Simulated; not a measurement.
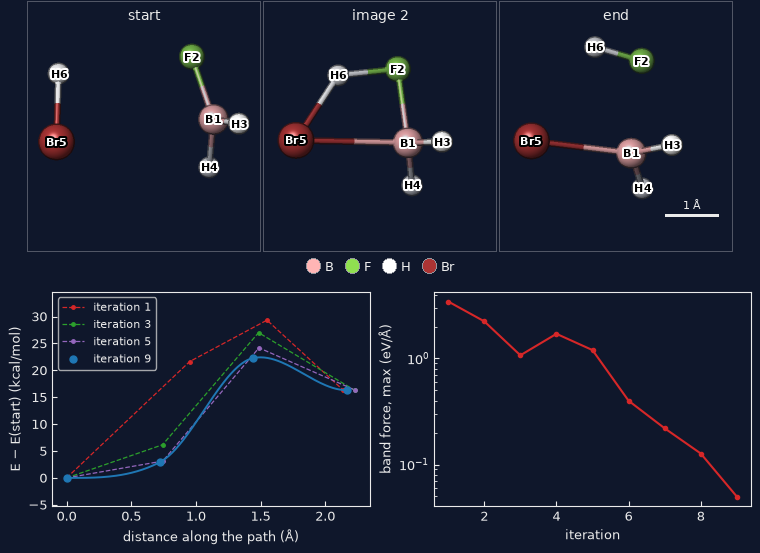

A search for the minimum-energy path of BH₃BrF, made up at the start of BH2F and HBr by the nudged elastic band. Images are numbered from 0 (start) to 3 (end). The plot follows the band through its iterations. A ball-and-stick model, seen at a tilt.

Method: RKS B3LYP-D4/def2-SVP. Run with 2 movable images; no climbing image; force threshold 0.05 eV/Å; iteration limit 60; starting path through a guess of the saddle point.

> How did the profile develop, and is the result final?

The run is converged, with reservations. The band converged in 9 iterations. The largest component of the band force went from 3.4 to 0.05 eV/Å. No image climbed, so unless symmetry puts the highest image on the saddle point, the true maximum along this path can be higher. So few images resolve the path coarsely. The first iteration put the highest image at 29.3 kcal/mol. The energy climbs by 22.3 kcal/mol to image 2 and then falls by 6.0 kcal/mol, so the end point sits at +16.3 kcal/mol.

Limits of the set-up: the start holds two separate molecules, 2.7 Å apart at their closest, whose relative position is a soft coordinate.

The run took 19 s on 1 thread of AMD EPYC 9R45 96-Core Processor (Zen 5), on a shared host, peak memory 0.2 GiB.
